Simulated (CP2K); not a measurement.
# GFN2-xTB run of CH5FO2Si2 (SMILES O=C([SiH3])O[SiH2]F)

Aim: the vertical electron affinity of CH5FO2Si2 at GFN2-xTB, from 2 runs. 

The calculation is run with CP2K 2026.2.

3 further runs of the same task are left out: 3 set aside as unsound or not needed.

### 1 Starting point

CH5FO2Si2: 11 atoms, total charge 0, spin state singlet. As SMILES, `O=C([SiH3])O[SiH2]F`. The shape comes from a force field and isn't a relaxed structure. This is one conformer, not always the lowest.

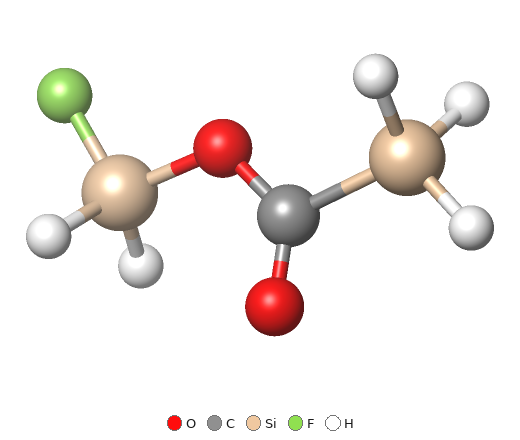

The structure, seen from a chosen angle (oxygen red, carbon grey, silicon light orange, fluorine green, hydrogen white).

### 2 Energy and gradient at GFN2-xTB

Contents of mol.inp:

```
&GLOBAL
    PROJECT mol
    RUN_TYPE ENERGY_FORCE
    PRINT_LEVEL MEDIUM
&END GLOBAL
&FORCE_EVAL
    METHOD Quickstep
    &DFT
        &QS
            METHOD XTB
            EPS_DEFAULT 1.0E-10
            &XTB
                GFN_TYPE TBLITE
                &TBLITE
                    METHOD GFN2
                &END TBLITE
                CHECK_ATOMIC_CHARGES F
            &END XTB
        &END QS
        &POISSON
            PERIODIC NONE
            POISSON_SOLVER ANALYTIC
        &END POISSON
        &SCF
            SCF_GUESS ATOMIC
            EPS_SCF 1.0E-06
            MAX_SCF 150
            ADDED_MOS 2
            &DIAGONALIZATION
                ALGORITHM STANDARD
            &END DIAGONALIZATION
            &MIXING
                METHOD DIRECT_P_MIXING
                ALPHA 0.4
            &END MIXING
            &SMEAR ON
                METHOD FERMI_DIRAC
                ELECTRONIC_TEMPERATURE [K] 300
            &END SMEAR
        &END SCF
        &PRINT
            &MOMENTS
                PERIODIC F
                REFERENCE COM
                MAX_MOMENT 1
            &END MOMENTS
            &MO ON
                ENERGIES T
                OCCUPATION_NUMBERS T
                NDIGITS 6
                &EACH
                    QS_SCF 0
                &END EACH
                ADD_LAST NUMERIC
            &END MO
            &HIRSHFELD OFF
            &END HIRSHFELD
        &END PRINT
    &END DFT
    &SUBSYS
        ! vacuum box
        &CELL
            ABC 11.5 11.1 14.4
            PERIODIC NONE
        &END CELL
        &COORD
            O     -0.772500    -1.465200    -0.365000
            C     -0.193400    -0.375800    -0.434700
            Si     0.292800     0.241100    -2.166100
            O      0.251500     0.404700     0.618900
            Si    -0.193900    -0.011100     2.166900
            F      0.406300     1.156700     3.132500
            H     -0.214800     1.591300    -2.430600
            H     -0.081300    -0.647000    -3.257400
            H      1.811500     0.380300    -2.215000
            H      0.436400    -1.293800     2.577700
            H     -1.677200    -0.038200     2.393200
        &END COORD
        &TOPOLOGY
            &CENTER_COORDINATES
            &END CENTER_COORDINATES
        &END TOPOLOGY
    &END SUBSYS
    &PRINT
        &FORCES ON
        &END FORCES
    &END PRINT
&END FORCE_EVAL
```

The run is started by

```console
$ OMP_NUM_THREADS=1 cp2k.psmp -i mol.inp -o mol.out
```

What it wrote:

```text
CP2K| version string:                                       CP2K version 2026.2
[...]
 GLOBAL| Method name                                                        CP2K
[...]
 GLOBAL| Run type                                                   ENERGY_FORCE
[...]
                             - Atoms:                                         11
[...]
                             - Spherical basis functions:                     39
[...]
 Number of electrons:                                                         36
[...]
  *** SCF run converged in    20 steps ***
[...]
  Fermi energy:                                                -0.32735605340924
[...]
 TB_DIPOLE| Moment [Debye]          0.05684138       0.50114968      -1.71551350
 TB_DIPOLE| Derivative [a.u.]       0.00000000       0.00000000       0.00000000
[...]
 ENERGY| Total FORCE_EVAL ( QS ) energy [hartree]            -21.121567118547055
 FORCES| Atomic forces [hartree/bohr]
 FORCES|   Atom     x               y               z               |f|
 FORCES|      1  2.09773711E-02  4.60630819E-02  1.84674464E-02   5.38786060E-02
 FORCES|      2 -4.64721584E-03 -2.31219268E-02  2.37875255E-03   2.37039781E-02
 FORCES|      3  2.60229554E-02  1.54306396E-02 -1.02327180E-02   3.19375541E-02
 FORCES|      4 -2.39988040E-02 -2.96642297E-02 -1.21848384E-02   4.00547052E-02
 FORCES|      5 -4.62090384E-03 -6.29913540E-03  1.60417402E-02   1.78429058E-02
 FORCES|      6 -5.53162696E-03 -1.14742587E-02 -1.55099121E-02   2.00702487E-02
 FORCES|      7 -2.49572253E-03 -1.56976512E-03  3.32366395E-03   4.44291971E-03
 FORCES|      8 -3.58709178E-03 -3.38264515E-03  3.80206779E-03   6.22617340E-03
 FORCES|      9 -1.62339246E-02 -3.02516601E-03  3.70455782E-03   1.69238201E-02
 FORCES|     10 -2.73995059E-03  1.28926412E-02 -4.31741127E-03   1.38696635E-02
 FORCES|     11  1.68549137E-02  4.15076432E-03 -5.47334901E-03   1.82009481E-02
 FORCES| Sum     1.28369537E-16  3.26995375E-16 -1.30104261E-17
 FORCES| Total atomic force                                       3.51530916E-16
[...]
```

Wall time 0.3 s (1 thread of Arm Neoverse V1, shared host).

### 3 The doublet anion

Contents of qs.inp:

```
&GLOBAL
    PROJECT qs
    RUN_TYPE ENERGY_FORCE
    PRINT_LEVEL MEDIUM
&END GLOBAL
&FORCE_EVAL
    METHOD QUICKSTEP
    &DFT
        CHARGE -1
        MULTIPLICITY 2
        UKS T
        &QS
            METHOD XTB
            EPS_DEFAULT 1.0E-10
            &XTB
                GFN_TYPE TBLITE
                &TBLITE
                    METHOD GFN2
                &END TBLITE
                CHECK_ATOMIC_CHARGES F
            &END XTB
        &END QS
        &POISSON
            PERIODIC NONE
            POISSON_SOLVER ANALYTIC
        &END POISSON
        &SCF
            SCF_GUESS ATOMIC
            EPS_SCF 1.0E-06
            MAX_SCF 150
            ADDED_MOS 8
            &DIAGONALIZATION
                ALGORITHM STANDARD
            &END DIAGONALIZATION
            &MIXING
                METHOD DIRECT_P_MIXING
                ALPHA 0.4
            &END MIXING
            &SMEAR ON
                METHOD FERMI_DIRAC
                ELECTRONIC_TEMPERATURE [K] 300
            &END SMEAR
        &END SCF
        &PRINT
            &MOMENTS
                PERIODIC F
                REFERENCE COM
                MAX_MOMENT 1
            &END MOMENTS
            &MO ON
                ENERGIES T
                OCCUPATION_NUMBERS T
                NDIGITS 6
                &EACH
                    QS_SCF 0
                &END EACH
                ADD_LAST NUMERIC
            &END MO
            &HIRSHFELD OFF
            &END HIRSHFELD
        &END PRINT
    &END DFT
    &SUBSYS
        &CELL
            ABC [angstrom] 11.5 11.1 14.4
            PERIODIC NONE
        &END CELL
        &COORD
            O     -0.772500    -1.465200    -0.365000
            C     -0.193400    -0.375800    -0.434700
            Si     0.292800     0.241100    -2.166100
            O      0.251500     0.404700     0.618900
            Si    -0.193900    -0.011100     2.166900
            F      0.406300     1.156700     3.132500
            H     -0.214800     1.591300    -2.430600
            H     -0.081300    -0.647000    -3.257400
            H      1.811500     0.380300    -2.215000
            H      0.436400    -1.293800     2.577700
            H     -1.677200    -0.038200     2.393200
        &END COORD
        &TOPOLOGY
            &CENTER_COORDINATES
            &END CENTER_COORDINATES
        &END TOPOLOGY
    &END SUBSYS
    &PRINT
        &FORCES ON
        &END FORCES
    &END PRINT
&END FORCE_EVAL
```

The run is started by

```console
$ OMP_NUM_THREADS=1 cp2k.psmp qs.inp > qs.out
```

What it wrote:

```text
CP2K| version string:                                       CP2K version 2026.2
[...]
 GLOBAL| Method name                                                        CP2K
[...]
 GLOBAL| Run type                                                   ENERGY_FORCE
[...]
                             - Atoms:                                         11
[...]
                             - Spherical basis functions:                     39
[...]
 Number of electrons:                                                         19
[...]
  *** SCF run converged in    21 steps ***
[...]
  Fermi energy:                                                -0.05190102250736
[...]
 TB_DIPOLE| Moment [Debye]          0.15467317       1.49660420       3.10370205
 TB_DIPOLE| Derivative [a.u.]       0.00000000       0.00000000       0.00000000
[...]
 ENERGY| Total FORCE_EVAL ( QS ) energy [hartree]            -21.296495670690391
 FORCES| Atomic forces [hartree/bohr]
 FORCES|   Atom     x               y               z               |f|
 FORCES|      1 -2.43903285E-02 -4.00457066E-02  3.21330250E-02   5.68425724E-02
 FORCES|      2  2.67258804E-02  3.79296750E-02 -7.18797283E-02   8.55548261E-02
 FORCES|      3  9.60916669E-03 -3.57706715E-03  4.05805283E-02   4.18558332E-02
 FORCES|      4 -1.39733136E-02 -8.83847863E-03  4.56229667E-02   4.85265627E-02
 FORCES|      5  4.76600632E-04 -2.66340649E-03 -3.43677249E-02   3.44740685E-02
 FORCES|      6 -1.16037338E-03 -3.10102178E-03 -2.62865771E-03   4.22760498E-03
 FORCES|      7 -5.92753573E-05  8.39411689E-03 -5.56591106E-03   1.00719451E-02
 FORCES|      8 -2.21927475E-03 -2.11189415E-03 -1.14282803E-03   3.26976042E-03
 FORCES|      9 -4.83066287E-03  3.12475257E-03 -6.36695636E-03   8.58123043E-03
 FORCES|     10 -3.06363937E-03  8.81499364E-03  2.13425187E-03   9.57314108E-03
 FORCES|     11  1.28852201E-02  2.07403676E-03  1.48103449E-03   1.31348388E-02
 FORCES| Sum     1.09287579E-16  4.55364912E-17 -6.57026517E-17
 FORCES| Total atomic force                                       1.35403786E-16
[...]
```

Wall time 0.34 s (1 thread of Arm Neoverse V1, shared host).

### 4 Outcome

At GFN2-xTB:

| quantity | value |
| --- | --- |
| singlet CH5FO2Si2: total energy | -21.12157 Eh |
| singlet CH5FO2Si2: dipole moment (from atomic charges alone) | 1.79 D |
| singlet CH5FO2Si2: HOMO energy | -11.07 eV |
| singlet CH5FO2Si2: LUMO energy | -8.03 eV |
| singlet CH5FO2Si2: HOMO–LUMO gap | 3.04 eV |
| singlet CH5FO2Si2: largest force on an atom | 2.771 eV/Å |
| doublet anion: total energy | -21.29650 Eh |
| doublet anion: HOMO energy (highest over α and β) | -1.58 eV |
| doublet anion: LUMO energy (lowest over α and β) | -1.25 eV |
| doublet anion: largest force on an atom | 4.399 eV/Å |
| vertical electron affinity (to the doublet anion) | 4.760 eV |

**Reading.** At fixed nuclei the extra electron is bound by 4.76 eV (459 kJ/mol). The largest force (singlet CH5FO2Si2) is 2.77 eV/Å: the shape isn't a stationary point for this species at this level. A minimal valence basis can't be trusted even for the sign of an electron affinity. xTB total energies overstate such differences by several eV unless an empirical shift is taken off; none is applied here. The dipole (singlet CH5FO2Si2) comes from point charges on the atoms alone, without atomic dipoles, so it is partial.
